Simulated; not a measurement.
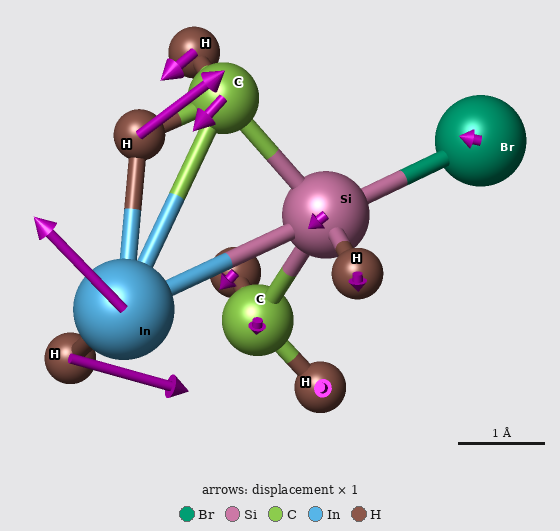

This is a relaxation of C2H6BrInSi. The starting structure is drawn; purple arrows show the displacements, at their true length. The two geometries are superimposed by the best rigid fit.

The picture is a ball-and-stick view, seen at a tilt.

The run was meant to prepare an end point of a later path (inversion) calculation, from a guessed geometry; whether the relaxed structure still is that end point isn't judged here.

The calculation used RKS PBE0-D4/def2-SVP.

Input file:
```yaml
crystal:
  periodic: [false, false, false]
  atoms:
    - { symbol: Br, position_ang: [-2.4583, -0.0345, 1.7161] }
    - { symbol: Si, position_ang: [-0.9486, 0.1134, 0.0803] }
    - { symbol: C, position_ang: [-0.0205, 1.7123, 0.2282] }
    - { symbol: In, position_ang: [1.0586, 0.2576, -1.9256] }
    - { symbol: C, position_ang: [0.2255, -1.3375, 0.2292] }
    - { symbol: H, position_ang: [-1.5993, 0.0843, -1.2359] }
    - { symbol: H, position_ang: [0.5338, 1.7483, 1.2383] }
    - { symbol: H, position_ang: [0.8194, 1.7792, -0.5629] }
    - { symbol: H, position_ang: [2.0943, -0.8069, -1.179] }
    - { symbol: H, position_ang: [-0.3427, -2.2761, 0.1689] }
    - { symbol: H, position_ang: [0.7032, -1.2971, 1.2628] }
basis:
  gaussian: { orbitals: def2-SVP }
hamiltonian:
  xc: pbe0
  dispersion: d4
relax:
  f_tol: 0.015
  max_steps: 40
```

Run as
```bash
dft run input.yaml --threads 2 --pin off --max-ram 3072MiB --backend cpu --events-out ev --progress --plain --runs-dir out
```

> What did the optimiser do to the structure, and how much energy did it gain?

The atom that moves furthest after the best rigid fit is H9 (1.56 Å). Largest moves by element: H 1.56 Å, In 1.53 Å, C 0.54 Å, Si 0.27 Å, Br 0.26 Å. Among the contacts that change: In4–H9 1.662 → 3.579 Å, C5–H9 2.399 → 1.104 Å, In4–C5 2.807 → 4.019 Å, In4–H8 2.057 → 2.806 Å. New bonds form: C5–H9 (2.40 → 1.10 Å). Bonds break: In4–H9 (1.66 → 3.58 Å). Bond angles that change, for instance: Br1–Si2–H6 110.9° → 104.6°, Br1–Si2–C3 109.7° → 113.1°, H7–C3–H8 104.4° → 107.6°. After 16 geometry steps the energy has fallen by 6.870 eV. Largest force component: 2.3 eV/Å at the start, 0.0058 eV/Å at the end.

The PBE0-D4/def2-SVP relaxation behind this (11 atoms in its input) took 1.9 min on 2 threads of Intel Xeon Platinum 8488C (Sapphire Rapids), with a peak memory of 0.43 GiB. The host was shared, and the program was a development build.
